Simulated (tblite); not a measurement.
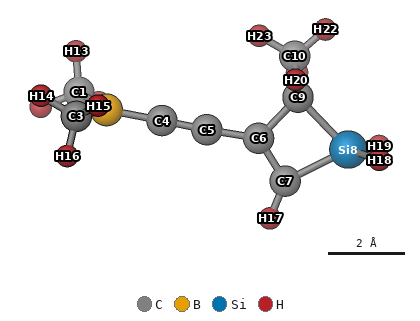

Figure 1. The structure (ball-and-stick view, seen at a tilt; atoms are numbered from 1 in the order of the input). Bond lengths as drawn: B–C 1.50 to 1.58 Å, C–C 1.22 to 1.52 Å, C–H 1.08 to 1.09 Å, C–Si 1.88 to 1.94 Å and H–Si 1.46 Å.

## Frequency calculation, with input and output: C$_{8}$H$_{13}$BSi

C$_{8}$H$_{13}$BSi, computed with GFN2-xTB harmonic vibrations, gas phase (tblite 0.8.0).

It belongs to a series of runs on one base structure; here: H on C replaced by BMe2.

**Output**
```
mode    cm-1     km/mol
  1       3.8      0.42
  2      19.8      0.08
  3      45.2      0.24
  4      54.8      0.53
  5      76.0      1.41
  6     101.8      0.01
  7     159.5      0.32
  8     188.6      0.32
  9     212.9      0.07
 10     224.8      0.70
 11     253.5      0.88
 12     305.8      0.34
 13     382.2      2.41
 14     399.1      2.65
 15     434.7      0.34
 16     448.2      1.94
 17     481.8     22.72
 18     493.4     58.07
 19     598.8     13.42
 20     608.0    131.43
 21     625.4     15.59
 22     674.6     61.66
 23     718.1     12.42
 24     774.1    134.23
 25     778.7     57.19
 26     794.9    199.26
 27     828.8     89.47
 28     855.1    128.93
 29     865.0     26.08
 30     890.0      7.26
 31     996.4      7.15
 32    1044.8      8.67
 33    1091.7     66.19
 34    1121.2    135.93
 35    1129.0     30.66
 36    1153.8      1.58
 37    1190.3     59.14
 38    1283.9     69.07
 39    1298.0     41.92
 40    1378.1     29.64
 41    1384.0      4.67
 42    1410.7      0.56
 43    1483.6      0.67
 44    1484.6      0.92
 45    1492.1      3.00
 46    1495.2      2.37
 47    1501.8      1.81
 48    1508.9      1.79
 49    1583.0     78.42
 50    2215.7     44.13
 51    2251.7    517.69
 52    2265.6    283.95
 53    2933.9     57.24
 54    2992.4     11.86
 55    2997.1     26.58
 56    2997.2     45.59
 57    3017.9     54.11
 58    3024.8     28.49
 59    3026.2     19.45
 60    3030.3     49.49
 61    3034.4     24.25
 62    3035.6     61.00
 63    3073.9     56.03
```

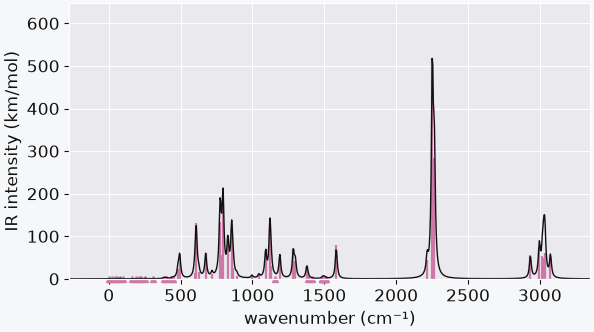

Figure 2. Harmonic infrared spectrum, unscaled: sticks (degenerate modes added up, dark ones marked on the axis) with a Lorentzian envelope of 16 cm⁻¹ full width, scaled to the tallest stick. 63 modes from 4 to 3074 cm⁻¹, none imaginary. The strongest line is at 2252 cm⁻¹ (518 km/mol).

This output came from the following input.

**Input file**
```
{"job": {"kind": "ir", "xc": "GFN2-xTB", "basis": "xTB"}, "charge": 0, "multiplicity": 1}
C      2.416013    -1.737885     2.015578
B      2.150854    -1.479182     0.478673
C      3.233085    -1.867873    -0.606464
C      0.860029    -0.857740     0.040444
C     -0.197502    -0.366469    -0.310299
C     -1.386536     0.243966    -0.703132
C     -2.554382    -0.283379    -1.129572
Si    -3.399326     1.378948    -1.359241
C     -1.607469     1.748406    -0.719776
C     -1.437049     2.401550     0.642733
H      1.509930    -1.787500     2.615109
H      2.993262    -2.643503     2.190076
H      3.011082    -0.912886     2.409848
H      4.234671    -1.971198    -0.195745
H      3.272577    -1.166154    -1.436996
H      2.964559    -2.833419    -1.036562
H     -2.774821    -1.331624    -1.255682
H     -3.697655     1.823533    -2.720397
H     -4.474694     1.736848    -0.434998
H     -0.936231     2.235364    -1.432555
H     -2.093713     1.934589     1.374551
H     -1.681549     3.460942     0.589697
H     -0.409888     2.301651     0.994790
```

The first line tells a small driver script what to run in tblite; the rest is the geometry in Å.

Run as:
```bash
OMP_NUM_THREADS=1 python <driver script> task.json out
```

**Key numbers**

| quantity | value |
| --- | --- |
| outcome | converged |
| total energy | −723.7780 eV |
| zero-point energy | 111.8290 kcal/mol |
| hardware | 1 CPU thread, shared host |
| wall time | 2.2 s |
| peak memory | 0.18 GiB |

Hardware used: one thread of Arm Neoverse N1. The machine was shared with other jobs.
